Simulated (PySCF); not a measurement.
# AlNH$_{4}$O: frequency calculation

AlNH$_{4}$O, computed with RKS PBE0-D4/def2-SVP, density fitting (PySCF 2.14.0).

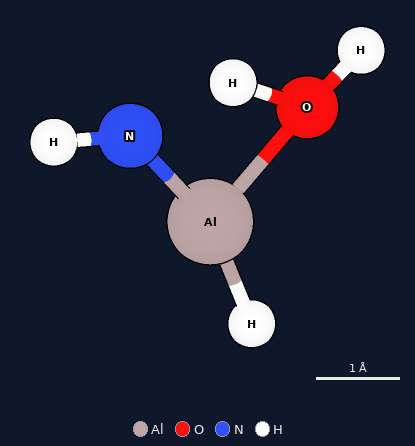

Fig. 1: The structure (ball-and-stick view, seen at a tilt). Sticks mark near contacts. Bond lengths as drawn: Al–H 1.53 Å, Al–N 1.71 Å, Al–O 1.83 Å, H–N 1.01 Å and H–O 0.96 to 1.11 Å.

Input
```python
import json, numpy as np
from pyscf import gto, scf, dft, mp, cc
EV, BOHR = 27.211386245988, 0.529177210903
mol = gto.M(atom="""
Al -0.750500 0.161100 0.422400
O 0.737600 -0.905200 0.435900
N -0.087500 0.980200 -0.924300
H 0.744400 -0.181900 -0.410000
H -1.706000 -0.259000 1.547300
H 1.510800 -1.464600 0.494100
H -0.448800 1.669500 -1.565400
""", basis="def2-svp", charge=0, spin=0, max_memory=7225, verbose=0)
def mean_field(mol, dm=None):
    mf = dft.RKS(mol, xc="pbe0").density_fit()
    mf.conv_tol = 1e-9; mf.grids.level = 4
    mf.kernel(dm0=dm)
    if not mf.converged: mf = mf.newton().run(mf.mo_coeff, mf.mo_occ)
    assert mf.converged
    return mf
def d4(mol):
    from pyscf.dispersion.dftd4 import DFTD4Dispersion
    real = gto.M(atom=[(mol.atom_pure_symbol(i), mol.atom_coord(i)) for i in range(7)], unit='B', charge=mol.charge, spin=None, basis='def2-svp', verbose=0)
    r = DFTD4Dispersion(real, xc="pbe0", atm=True).get_dispersion(grad=True); return r["energy"], r["gradient"]
def energy_and_gradient(mol, dm=None):
    mf = mean_field(mol, dm); e, g = d4(mol)
    return mf, (mf.e_tot + e) * EV, (mf.nuc_grad_method().kernel()[:7] + g) * EV / BOHR
out = {}
from pyscf.hessian import thermo
mf = mean_field(mol); n = mol.natm; h = mf.Hessian().kernel(); x0 = mol.atom_coords()
for i in range(n):
    for a in range(3):
        g = []
        for s in (1, -1):
            x = x0.copy(); x[i, a] += s * 0.005; g.append(d4(mol.set_geom_(x, unit='B', inplace=False))[1])
        h[i, :, a, :] += (g[0] - g[1]) / 0.01
for i in range(n): h[i, i] -= h[i].sum(0)  # translational sum rule: the analytic Hessian lacks the grid's response
w = thermo.harmonic_analysis(mol, h, imaginary_freq=False)['freq_wavenumber']; r = w[w > 0] * 1.239842e-4; T = [298.15, 498.15, 698.15, 898.15]
print("Vibrations: " + " ".join(f"{a:.2f}" for a in w) + f" cm⁻¹, zero-point energy {r.sum() / 2:.6f} eV")
A = [r.sum() / 2 + 8.617333e-5 * t * np.log(1 - np.exp(-r / 8.617333e-5 / t)).sum() for t in T]
out.update(energy=(mf.e_tot + d4(mol)[0]) * EV, converged=True, hessian=(h.transpose(0, 2, 1, 3).reshape(3 * n, -1) * EV / BOHR**2).round(5).tolist(), temperatures=T, free_energy=A)
out['s2'] = mf.spin_square()[0]; out['nelec'] = mol.nelec
print(f"Total energy {out['energy']:.6f} eV, <S^2> {out['s2']:.4f}")
json.dump(out, open("out.json", "w"), default=float)
```

Hardware: 4 threads of Oxide Virtual Turin-like, 27 GiB of memory available, shared host.

Launched with:
```bash
OMP_NUM_THREADS=4 python run.py
```

Log
```
Vibrations: -861.13 -424.45 136.46 276.90 503.20 531.18 554.17 634.14 913.82 971.95 1074.69 2153.81 2212.61 3742.22 4010.88 cm⁻¹, zero-point energy 1.098254 eV
Total energy -10186.294664 eV, <S^2> 0.0000
```

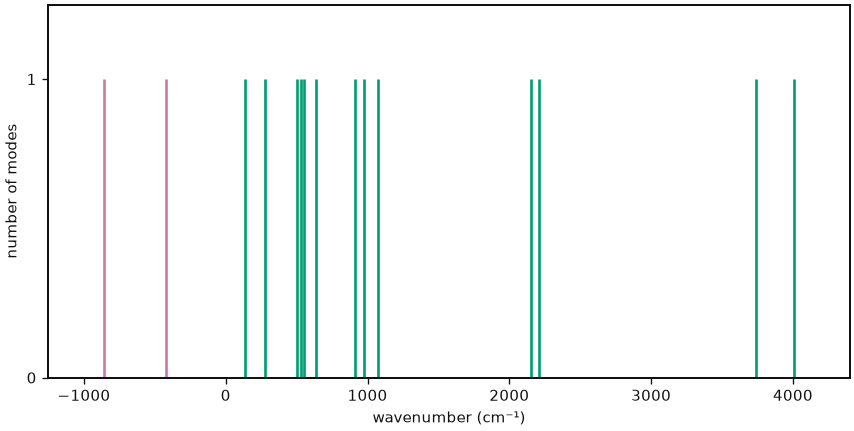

Fig. 2: Harmonic vibrational wavenumbers from the force constants; neighbouring modes closer than 22 cm⁻¹ are counted in one stick, and imaginary ones are drawn at negative wavenumbers. 15 modes from 861i to 4011 cm⁻¹, 2 imaginary beyond 8i (861i, 425i cm⁻¹): not a minimum.

Summary

- outcome: converged
- total energy: −10186.2947 eV
- wall time: 26 s (CPU time 98 s)
- peak memory: 0.94 GiB
